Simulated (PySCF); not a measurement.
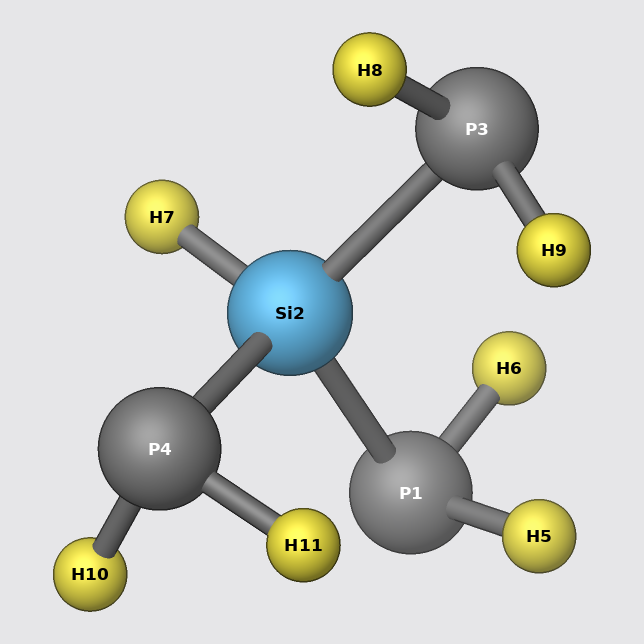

The geometry was computed by an optimisation with PBE0-D3(BJ)/def2-SVP. No frequency run is at hand to confirm it as a minimum. Level of theory: delta-SCF UKS SCAN, pcX-2 on the ionised atom, pcseg-1 elsewhere, non-relativistic (PySCF 2.14.0).

Give the core-electron binding energies (to vacuum; p and d levels without spin–orbit splitting) of P1 1s, P1 2p, Si2 1s, Si2 2p.

```json
{"atom": "P1", "level": "1s", "binding energy (eV)": "2144.0"}
{"atom": "P1", "level": "2p", "binding energy (eV)": "136.7"}
{"atom": "Si2", "level": "1s", "binding energy (eV)": "1842.1"}
{"atom": "Si2", "level": "2p", "binding energy (eV)": "107.0"}
```

The PySCF run behind this (11 atoms in its input) took 19 s of wall time on one thread of Arm Neoverse V2, with a peak memory of 0.46 GiB. The host was shared with other jobs, which can slow a run.
